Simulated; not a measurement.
**Single-point calculation of C₃H₁₀Si**

C₃H₁₀Si, computed with wB97/STO-3G, UKS.

The run did not end well. The geometry comes from this level: PBE0-D4/def2-TZVP.

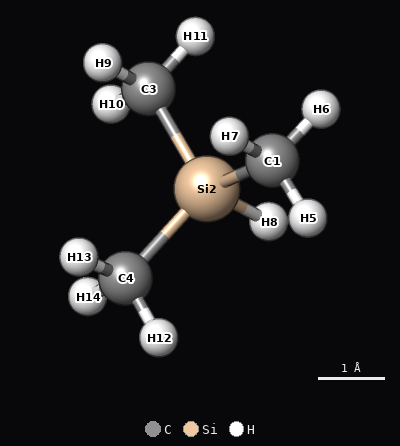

Figure 1. The input geometry (ball-and-stick view, seen at a tilt; atoms are numbered from 1 in the order of the input).

The input:
```yaml
crystal:
  periodic: [false, false, false]
  atoms:
    - {symbol: C, position_ang: [-0.956800, 1.082600, -1.038400]}
    - {symbol: Si, position_ang: [-0.338800, -0.014600, 0.348900]}
    - {symbol: C, position_ang: [1.239400, 0.684100, 1.077800]}
    - {symbol: C, position_ang: [-0.051300, -1.756700, -0.277600]}
    - {symbol: H, position_ang: [-1.888100, 0.697200, -1.460900]}
    - {symbol: H, position_ang: [-1.145900, 2.098700, -0.683100]}
    - {symbol: H, position_ang: [-0.221600, 1.141300, -1.845900]}
    - {symbol: H, position_ang: [-1.379500, -0.059300, 1.420400]}
    - {symbol: H, position_ang: [2.029000, 0.733500, 0.322800]}
    - {symbol: H, position_ang: [1.601800, 0.063500, 1.901200]}
    - {symbol: H, position_ang: [1.081800, 1.694100, 1.464300]}
    - {symbol: H, position_ang: [-0.968800, -2.184000, -0.689800]}
    - {symbol: H, position_ang: [0.706900, -1.767300, -1.065700]}
    - {symbol: H, position_ang: [0.291900, -2.413100, 0.526000]}
basis:
  gaussian:
    orbitals: STO-3G
    initial_orbitals: start.molden
    maximum_overlap: true
magnetization:
  spin_polarized: true
hamiltonian:
  xc: {name: wB97}
output: {orbitals: {seedname: orbitals}}
```

Run on 1 thread of Arm Neoverse V1, 24 GiB of memory available, shared host.

Launched with:
```bash
dft run molecule.yaml --threads 1 --pin off --max-ram 2610MiB --events-out events.jsonl --progress --plain --runs-dir runs
```

Log:
```
Functional definition: wB97
  name "wB97"
  parameter omega = 0.4/bohr
  parameter cx1 = 1.13116
  parameter cx2 = -2.74915
  parameter cx3 = 12.0900
  parameter cx4 = -5.71642
  parameter css1 = -2.55352
  parameter css2 = 11.8926
  parameter css3 = -26.9452
  parameter css4 = 17.0927
  parameter cos1 = 3.99051
  parameter cos2 = -17.0066
  parameter cos3 = 1.07292
  parameter cos4 = 8.88211
  exchange = spin_sum(e_x_unif_sr(omega)*poly(b97_u_x, 1, cx1, cx2, cx3, cx4)) + exact_x_lr(omega)
  correlation = spin_sum(e_c_pw_same_spin*poly(b97_u_same, 1, css1, css2, css3, css4))
      + integral(e_c_pw_opposite_spin*poly(b97_u_opposite, 1, cos1, cos2, cos3, cos4))
these checks for a lower state are left out or cut short: stability, starts, cluster_reference, orbital_swaps, neighbouring_geometries, increment
444 factors; integrals over basis functions are off by at most 4.7e-5 eV
228 factors; integrals over basis functions are off by at most 2.6e-6 eV
mean field evaluation 1: about -11008.3548 eV, gradient 6.3e0 eV
mean field evaluation 2: about -11008.7130 eV, gradient 3.7e0 eV
mean field evaluation 4: about -11008.7868 eV, gradient 1.0e0 eV
mean field evaluation 8: about -11008.9012 eV, gradient 4.6e-1 eV
mean field evaluation 16: about -11008.9170 eV, gradient 1.8e-1 eV
mean field evaluation 32: about -11008.4580 eV, gradient 1.4e0 eV
```

What the run reported:

```tsv
quantity	value
outcome	stopped at the time limit
wall time	95 s
peak memory	0.19 GiB
```

Diagnosis:

The run was cut off by its time limit, so the output is incomplete.
